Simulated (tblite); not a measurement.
**Geometry relaxation of C3H9BO2S**

- system: C3H9BO2S
- method: GFN2-xTB geometry optimisation, gas phase (tblite 0.8.0)

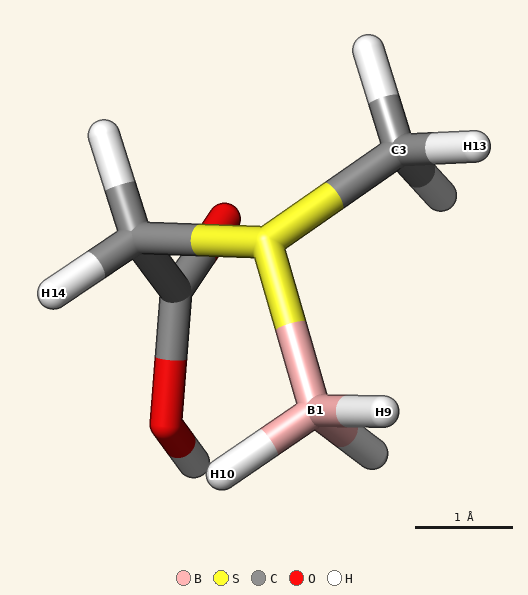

The input geometry (stick view, seen at a tilt; atoms are numbered from 1 in the order of the input). Bond lengths as drawn: B–H 1.18 to 1.19 Å, B–S 1.85 Å, C–C 1.48 Å, C–H 1.10 to 1.12 Å, C–O 1.26 to 1.40 Å, C–S 1.78 to 1.79 Å and H–O 1.00 Å.

## The input
```
{"job": {"xc": "GFN2-xTB", "basis": "xTB", "kind": "relax"}, "charge": 0, "multiplicity": 1}
B     -1.045700     1.578300    -0.429500
S     -0.940700     0.061900     0.617800
C     -1.433600    -1.381100    -0.291200
C      0.707900    -0.144200     1.278700
C      1.694500    -0.360700     0.192200
O      1.954600    -1.524700    -0.218700
O      2.296000     0.741900    -0.427900
H     -0.493400     1.395500    -1.461000
H     -2.195200     1.830200    -0.631200
H     -0.543900     2.494700     0.138800
H     -1.344200    -2.282500     0.339800
H     -0.809900    -1.490600    -1.194900
H     -2.507000    -1.261400    -0.594000
H      0.988700     0.751500     1.866900
H      0.713200    -1.016900     1.974500
H      2.951100     0.617000    -1.171700
```

The first line tells a small driver script what to run in tblite; the rest is the geometry in Å.

Machine: 1 CPU thread, shared host.

Launched with:
```bash
OMP_NUM_THREADS=1 python <driver script> task.json out
```

## What the program printed
```
step      E/eV     max force
  0    -642.00225    4.746
  1    -642.35149    4.531
  2    -642.56982    1.026
  3    -642.63597    0.752
  4    -642.70115    0.581
  5    -642.72092    0.448
  6    -642.74101    0.320
  7    -642.75216    0.267
  8    -642.76291    0.280
  9    -642.77087    0.255
 10    -642.77708    0.273
 11    -642.78240    0.262
 12    -642.78840    0.212
 13    -642.79536    0.234
 14    -642.80271    0.205
 15    -642.80928    0.272
 16    -642.81512    0.299
 17    -642.82067    0.224
 18    -642.82535    0.219
 19    -642.82863    0.205
 20    -642.83139    0.186
 21    -642.83458    0.211
 22    -642.83872    0.195
 23    -642.84375    0.209
 24    -642.84884    0.187
 25    -642.85289    0.146
 26    -642.85557    0.122
 27    -642.85752    0.107
 28    -642.85918    0.127
 29    -642.86069    0.106
 30    -642.86206    0.120
 31    -642.86319    0.099
 32    -642.86401    0.108
 33    -642.86476    0.074
 34    -642.86564    0.069
 35    -642.86674    0.099
 36    -642.86819    0.113
 37    -642.86982    0.110
 38    -642.87150    0.129
 39    -642.87323    0.113
 40    -642.87489    0.116
 41    -642.87638    0.123
 42    -642.87769    0.093
 43    -642.87896    0.088
 44    -642.88044    0.117
 45    -642.88181    0.167
 46    -642.88430    0.157
 47    -642.88684    0.188
 48    -642.88982    0.125
 49    -642.89113    0.101
 50    -642.89278    0.088
 51    -642.89388    0.081
 52    -642.89501    0.084
 53    -642.89592    0.066
 54    -642.89672    0.067
 55    -642.89730    0.066
 56    -642.89772    0.070
 57    -642.89798    0.049
 58    -642.89814    0.028
 59    -642.89825    0.028
 60    -642.89838    0.056
 61    -642.89861    0.081
 62    -642.89897    0.090
 63    -642.89947    0.072
 64    -642.90004    0.066
 65    -642.90062    0.067
 66    -642.90121    0.080
 67    -642.90174    0.076
 68    -642.90212    0.040
 69    -642.90236    0.035
 70    -642.90253    0.034
 71    -642.90271    0.044
 72    -642.90290    0.038
 73    -642.90306    0.037
 74    -642.90314    0.019
 75    -642.90318    0.017
 76    -642.90323    0.020
 77    -642.90332    0.025
 78    -642.90344    0.032
 79    -642.90357    0.032
 80    -642.90371    0.030
 81    -642.90388    0.041
 82    -642.90414    0.057
 83    -642.90448    0.043
 84    -642.90481    0.033
 85    -642.90503    0.035
 86    -642.90518    0.029
 87    -642.90533    0.034
 88    -642.90551    0.030
 89    -642.90564    0.022
 90    -642.90571    0.017
 91    -642.90575    0.018
 92    -642.90579    0.015
 93    -642.90583    0.018
 94    -642.90588    0.019
 95    -642.90593    0.021
 96    -642.90600    0.024
 97    -642.90608    0.031
 98    -642.90620    0.037
 99    -642.90636    0.035
100    -642.90653    0.033
101    -642.90668    0.028
102    -642.90678    0.031
103    -642.90684    0.016
104    -642.90688    0.015
105    -642.90690    0.012
106    -642.90691    0.007
107    -642.90692    0.006
108    -642.90692    0.005
109    -642.90693    0.005
110    -642.90693    0.004
111    -642.90693    0.004
112    -642.90693    0.003
113    -642.90694    0.003
```

## Trajectory as extended XYZ (Å, eV, eV/Å), 12 frames, from step=0 to step=113
```
16
Properties=species:S:1:pos:R:3:forces:R:3 step=0 energy=-642.00225
B    -1.0457    1.5783   -0.4295    0.0810   1.3230  -1.2870
S    -0.9407    0.0619    0.6178   -1.8500   0.8010   1.8390
C    -1.4336   -1.3811   -0.2912   -0.1160  -1.1650  -1.0110
C     0.7079   -0.1442    1.2787    1.5500  -0.0480   0.7220
C     1.6945   -0.3607    0.1922    2.4720  -2.5410  -3.1560
O     1.9546   -1.5247   -0.2187   -0.7280   3.4760   1.1140
O     2.2960    0.7419   -0.4279   -0.7770  -1.1510   1.0490
H    -0.4934    1.3955   -1.4610    0.1730  -0.2180  -0.1840
H    -2.1952    1.8302   -0.6312   -0.0420  -0.3610   0.2320
H    -0.5439    2.4947    0.1388    0.0600  -0.2480   0.3160
H    -1.3442   -2.2825    0.3398    0.0030   0.4500  -0.2950
H    -0.8099   -1.4906   -1.1949   -0.3230  -0.0770   0.3200
H    -2.5070   -1.2614   -0.5940    1.0500   0.1040   0.3510
H     0.9887    0.7515    1.8669   -0.5010  -0.2160  -0.4280
H     0.7132   -1.0169    1.9745    0.0100   0.4320  -0.6190
H     2.9511    0.6170   -1.1717   -1.0610  -0.5610   1.0370
16
Properties=species:S:1:pos:R:3:forces:R:3 step=10 energy=-642.77708
B    -1.0465    1.6412   -0.4920    0.0060  -0.0050  -0.0110
S    -1.0262    0.1047    0.7208   -0.0700  -0.0880   0.2490
C    -1.4033   -1.3742   -0.2758    0.0400   0.0870   0.0100
C     0.7221   -0.1619    1.2504    0.0190  -0.0070   0.0020
C     1.6944   -0.3962    0.1297    0.0590  -0.0970  -0.0280
O     1.9840   -1.4823   -0.2988   -0.1540  -0.0590  -0.0780
O     2.2419    0.7250   -0.3171   -0.0210   0.0590  -0.0610
H    -0.4613    1.3342   -1.4726    0.0480  -0.0730  -0.0310
H    -2.2125    1.8077   -0.6397    0.0180  -0.0020  -0.0370
H    -0.5302    2.4872    0.1579   -0.0050   0.0130  -0.0310
H    -1.3098   -2.2687    0.3304    0.0480   0.0350   0.0580
H    -0.7748   -1.4420   -1.1542    0.1280   0.0660  -0.0380
H    -2.4360   -1.2371   -0.5768   -0.0570  -0.0380  -0.0430
H     0.9730    0.7610    1.7708    0.0100  -0.0280   0.0260
H     0.7475   -1.0206    1.9206   -0.1120   0.0320   0.0210
H     2.8298    0.5312   -1.0650    0.0430   0.1050  -0.0080
16
Properties=species:S:1:pos:R:3:forces:R:3 step=20 energy=-642.83139
B    -1.0380    1.6069   -0.4863    0.0170  -0.0180  -0.0100
S    -1.0645    0.1308    0.7960    0.0750  -0.1380   0.0750
C    -1.3655   -1.3274   -0.2451    0.0120  -0.0130  -0.0450
C     0.7007   -0.1757    1.2515   -0.0560   0.0230   0.0440
C     1.6263   -0.4221    0.0825    0.0260   0.0610   0.0800
O     1.8394   -1.4936   -0.4193   -0.1330   0.1290  -0.0140
O     2.2158    0.7080   -0.2907    0.0250   0.0220   0.0290
H    -0.4253    1.2109   -1.4202    0.0370   0.0010  -0.0470
H    -2.1918    1.7858   -0.6931   -0.0080  -0.0060  -0.0200
H    -0.5249    2.4885    0.1149    0.0100   0.0230  -0.0180
H    -1.2389   -2.2322    0.3423    0.0110   0.0410   0.0050
H    -0.6806   -1.3160   -1.0857    0.0160  -0.0480  -0.0270
H    -2.3854   -1.2563   -0.6081   -0.0200   0.0280   0.0310
H     1.0056    0.7343    1.7648    0.0200  -0.0070   0.0150
H     0.7073   -1.0266    1.9321    0.0070  -0.0210  -0.0650
H     2.8124    0.5936   -1.0469   -0.0400  -0.0780  -0.0350
16
Properties=species:S:1:pos:R:3:forces:R:3 step=30 energy=-642.86206
B    -1.0144    1.5755   -0.4961    0.0150   0.0160  -0.0280
S    -1.0605    0.1276    0.8247    0.0710  -0.0870  -0.0430
C    -1.3367   -1.3198   -0.2393   -0.0360  -0.0370  -0.0070
C     0.7035   -0.1610    1.2945   -0.0080  -0.0100  -0.0330
C     1.5748   -0.3704    0.0821    0.0250  -0.0480  -0.0080
O     1.6504   -1.4085   -0.5234   -0.0370   0.1030   0.0210
O     2.2609    0.7172   -0.2465   -0.0130  -0.0340   0.0230
H    -0.3839    1.1558   -1.4092    0.0360  -0.0150  -0.0280
H    -2.1626    1.7460   -0.7334   -0.0310  -0.0130  -0.0140
H    -0.5144    2.4829    0.0738    0.0270   0.0240   0.0320
H    -1.2062   -2.2290    0.3404   -0.0190   0.0300   0.0090
H    -0.6515   -1.3092   -1.0830   -0.0430   0.0140   0.0640
H    -2.3581   -1.2438   -0.5990   -0.0010  -0.0020   0.0240
H     1.0115    0.7259    1.8460   -0.0020  -0.0470  -0.0370
H     0.7183   -1.0517    1.9234    0.0100   0.0510  -0.0100
H     2.7613    0.5716   -1.0665    0.0070   0.0560   0.0340
16
Properties=species:S:1:pos:R:3:forces:R:3 step=41 energy=-642.87638
B    -0.9792    1.5600   -0.5212   -0.0090   0.0050   0.0050
S    -1.0495    0.1177    0.8186   -0.0180  -0.0520  -0.0380
C    -1.3718   -1.3419   -0.2165   -0.0110  -0.0110   0.0070
C     0.7079   -0.1737    1.2912    0.0740  -0.0100  -0.0600
C     1.5673   -0.3515    0.0655   -0.0490   0.0170  -0.0730
O     1.5753   -1.3361   -0.6259    0.0540   0.1060   0.0320
O     2.3038    0.7285   -0.1711   -0.0070  -0.0320  -0.0300
H    -0.3274    1.1541   -1.4289   -0.0020  -0.0530   0.0620
H    -2.1282    1.7134   -0.7747    0.0260   0.0200  -0.0170
H    -0.4947    2.4673    0.0676   -0.0100  -0.0010  -0.0150
H    -1.2500   -2.2449    0.3735    0.0060   0.0220   0.0300
H    -0.6997   -1.3517   -1.0694   -0.0200  -0.0040   0.0280
H    -2.3990   -1.2553   -0.5569    0.0080   0.0280   0.0130
H     1.0196    0.7187    1.8298   -0.0240  -0.0280   0.0450
H     0.7444   -1.0586    1.9254   -0.0390   0.0120  -0.0260
H     2.7736    0.6630   -1.0184    0.0220  -0.0210   0.0370
16
Properties=species:S:1:pos:R:3:forces:R:3 step=51 energy=-642.89388
B    -0.9486    1.5307   -0.5332   -0.0010  -0.0030  -0.0130
S    -1.0679    0.1148    0.8266    0.0540   0.0030   0.0250
C    -1.4205   -1.3628   -0.1709   -0.0170   0.0130   0.0180
C     0.6981   -0.1817    1.2537    0.0300  -0.0030  -0.0400
C     1.5579   -0.2839    0.0160   -0.0240   0.0240  -0.0670
O     1.5442   -1.2031   -0.7591    0.0110   0.0320   0.0740
O     2.3489    0.7767   -0.1139    0.0070  -0.0650  -0.0090
H    -0.2540    1.0672   -1.3796   -0.0230   0.0510  -0.0320
H    -2.0773    1.7003   -0.8562    0.0340  -0.0180   0.0010
H    -0.4753    2.4501    0.0494   -0.0110  -0.0460  -0.0230
H    -1.3071   -2.2474    0.4469   -0.0140  -0.0090   0.0220
H    -0.7635   -1.4133   -1.0333    0.0380   0.0490   0.0300
H    -2.4494   -1.2599   -0.4976   -0.0370  -0.0190  -0.0120
H     1.0154    0.6770    1.8415   -0.0360  -0.0030   0.0310
H     0.7408   -1.0966    1.8435    0.0140  -0.0170  -0.0500
H     2.8508    0.7406   -0.9453   -0.0240   0.0110   0.0430
16
Properties=species:S:1:pos:R:3:forces:R:3 step=61 energy=-642.89861
B    -0.9400    1.5186   -0.5451   -0.0020   0.0060  -0.0160
S    -1.0718    0.1185    0.8316    0.0690   0.0340   0.0250
C    -1.4386   -1.3645   -0.1481    0.0020  -0.0020  -0.0100
C     0.6962   -0.1867    1.2401   -0.0120   0.0000   0.0150
C     1.5567   -0.2596    0.0018   -0.0030   0.0110   0.0090
O     1.5382   -1.1656   -0.7874    0.0120  -0.0160  -0.0250
O     2.3660    0.7886   -0.0960   -0.0140  -0.0030   0.0140
H    -0.2410    1.0623   -1.3914   -0.0170  -0.0040   0.0050
H    -2.0639    1.6863   -0.8781   -0.0130   0.0020   0.0020
H    -0.4695    2.4373    0.0375   -0.0060   0.0040  -0.0100
H    -1.3322   -2.2454    0.4769   -0.0070  -0.0010   0.0100
H    -0.7710   -1.4133   -1.0018    0.0190  -0.0180  -0.0090
H    -2.4651   -1.2635   -0.4838   -0.0140   0.0000  -0.0070
H     1.0049    0.6528    1.8595    0.0080  -0.0080   0.0040
H     0.7488   -1.1226    1.7954   -0.0160  -0.0070  -0.0100
H     2.8748    0.7656   -0.9225   -0.0050   0.0030   0.0040
16
Properties=species:S:1:pos:R:3:forces:R:3 step=71 energy=-642.90271
B    -0.9484    1.5223   -0.5752    0.0020  -0.0030  -0.0080
S    -1.0499    0.1427    0.8247    0.0200   0.0180   0.0350
C    -1.4419   -1.3549   -0.1238   -0.0010  -0.0030   0.0000
C     0.7079   -0.2172    1.2363   -0.0160  -0.0020   0.0100
C     1.5702   -0.2523   -0.0017   -0.0090   0.0180   0.0250
O     1.5580   -1.1334   -0.8184    0.0050  -0.0180  -0.0080
O     2.3678    0.8070   -0.0671    0.0120  -0.0020   0.0110
H    -0.2681    1.0622   -1.4331   -0.0010  -0.0150   0.0110
H    -2.0841    1.6702   -0.8796   -0.0030   0.0080   0.0030
H    -0.4768    2.4549   -0.0167    0.0020   0.0010  -0.0070
H    -1.3744   -2.2179    0.5312   -0.0050  -0.0110   0.0000
H    -0.7548   -1.4476   -0.9589   -0.0010  -0.0110  -0.0070
H    -2.4585   -1.2383   -0.4840    0.0040   0.0120  -0.0190
H     1.0368    0.5819    1.8981   -0.0160  -0.0140  -0.0150
H     0.7242   -1.1805    1.7452    0.0140   0.0080  -0.0100
H     2.8846    0.8099   -0.8884   -0.0080   0.0120  -0.0210
16
Properties=species:S:1:pos:R:3:forces:R:3 step=82 energy=-642.90414
B    -0.9497    1.5137   -0.5815    0.0190   0.0080  -0.0060
S    -1.0397    0.1446    0.8339   -0.0250   0.0080  -0.0010
C    -1.4483   -1.3486   -0.1171    0.0150   0.0070   0.0000
C     0.7160   -0.2305    1.2397    0.0190   0.0010   0.0080
C     1.5782   -0.2472    0.0006   -0.0200   0.0120   0.0360
O     1.5707   -1.1209   -0.8238   -0.0110  -0.0460  -0.0320
O     2.3669    0.8183   -0.0585   -0.0150   0.0440   0.0120
H    -0.2801    1.0377   -1.4388   -0.0140  -0.0140  -0.0100
H    -2.0895    1.6651   -0.8731    0.0260  -0.0110   0.0120
H    -0.4636    2.4536   -0.0483   -0.0080  -0.0120   0.0190
H    -1.4194   -2.2098    0.5436   -0.0200  -0.0010  -0.0060
H    -0.7409   -1.4625   -0.9324    0.0140  -0.0120  -0.0090
H    -2.4494   -1.2076   -0.5116    0.0140   0.0090   0.0160
H     1.0454    0.5586    1.9127   -0.0050  -0.0100  -0.0060
H     0.7324   -1.2012    1.7350   -0.0030   0.0230  -0.0210
H     2.8636    0.8456   -0.8916    0.0130  -0.0070  -0.0110
16
Properties=species:S:1:pos:R:3:forces:R:3 step=92 energy=-642.90579
B    -0.9420    1.4976   -0.5820   -0.0020   0.0110  -0.0050
S    -1.0311    0.1428    0.8441   -0.0140  -0.0040  -0.0020
C    -1.4500   -1.3409   -0.1161    0.0060   0.0030   0.0020
C     0.7249   -0.2371    1.2456    0.0040  -0.0020   0.0000
C     1.5799   -0.2395    0.0029    0.0010  -0.0020   0.0080
O     1.5879   -1.1195   -0.8156   -0.0040  -0.0070  -0.0100
O     2.3405    0.8458   -0.0677   -0.0010   0.0080   0.0010
H    -0.2989    1.0024   -1.4494    0.0000   0.0110   0.0100
H    -2.0854    1.6573   -0.8532    0.0070   0.0080   0.0020
H    -0.4388    2.4366   -0.0637    0.0050  -0.0100  -0.0020
H    -1.4847   -2.2020    0.5440   -0.0020   0.0000   0.0110
H    -0.7151   -1.4836   -0.9023    0.0100  -0.0070   0.0000
H    -2.4274   -1.1595   -0.5506    0.0000  -0.0090  -0.0040
H     1.0550    0.5444    1.9265   -0.0050  -0.0040  -0.0010
H     0.7417   -1.2136    1.7277   -0.0030   0.0040  -0.0030
H     2.8360    0.8778   -0.9016   -0.0030  -0.0010  -0.0070
16
Properties=species:S:1:pos:R:3:forces:R:3 step=102 energy=-642.90678
B    -0.9325    1.5002   -0.5795    0.0010   0.0070  -0.0070
S    -1.0333    0.1415    0.8420   -0.0060   0.0070  -0.0070
C    -1.4451   -1.3484   -0.1122    0.0010   0.0110   0.0110
C     0.7218   -0.2417    1.2444    0.0040  -0.0010   0.0030
C     1.5737   -0.2364   -0.0003   -0.0010   0.0030   0.0000
O     1.5898   -1.1190   -0.8165   -0.0010  -0.0020  -0.0010
O     2.3162    0.8603   -0.0787    0.0050   0.0140   0.0100
H    -0.3056    0.9976   -1.4546   -0.0100   0.0060   0.0060
H    -2.0747    1.6855   -0.8401    0.0160   0.0050   0.0040
H    -0.4033    2.4242   -0.0593   -0.0090  -0.0060  -0.0050
H    -1.5259   -2.1928    0.5642    0.0010  -0.0300   0.0090
H    -0.6798   -1.5213   -0.8622    0.0090  -0.0070  -0.0090
H    -2.3988   -1.1588   -0.5921   -0.0140   0.0070  -0.0100
H     1.0514    0.5350    1.9304    0.0030   0.0090   0.0000
H     0.7362   -1.2204    1.7207    0.0040  -0.0100   0.0000
H     2.8021    0.9034   -0.9177   -0.0030  -0.0120  -0.0040
16
Properties=species:S:1:pos:R:3:forces:R:3 step=113 energy=-642.90694
B    -0.9316    1.5032   -0.5783    0.0000   0.0000   0.0000
S    -1.0347    0.1396    0.8398    0.0020   0.0010   0.0000
C    -1.4437   -1.3519   -0.1135   -0.0010  -0.0020  -0.0010
C     0.7212   -0.2394    1.2460   -0.0020   0.0000  -0.0010
C     1.5724   -0.2364    0.0010    0.0010   0.0000   0.0000
O     1.5878   -1.1210   -0.8132   -0.0010   0.0010  -0.0010
O     2.3153    0.8599   -0.0814    0.0010   0.0000   0.0010
H    -0.3064    1.0030   -1.4551   -0.0030  -0.0010   0.0000
H    -2.0725    1.6932   -0.8379    0.0000   0.0000   0.0010
H    -0.4014    2.4240   -0.0544    0.0010   0.0000   0.0010
H    -1.5244   -2.1982    0.5620    0.0010   0.0000   0.0010
H    -0.6776   -1.5252   -0.8633    0.0000   0.0000   0.0010
H    -2.3974   -1.1626   -0.5946    0.0000   0.0010  -0.0010
H     1.0492    0.5408    1.9291   -0.0010  -0.0010  -0.0010
H     0.7374   -1.2174    1.7244    0.0010   0.0010   0.0010
H     2.7989    0.8973   -0.9221    0.0020  -0.0010   0.0010
```

## Key numbers

```json
{"quantity": "outcome", "value": "converged"}
{"quantity": "total energy", "value": "−642.9069 eV"}
{"quantity": "wall time", "value": "0.65 s"}
{"quantity": "peak memory", "value": "0.18 GiB"}
```

Hardware used: one thread of Arm Neoverse V1. The machine was shared with other jobs.
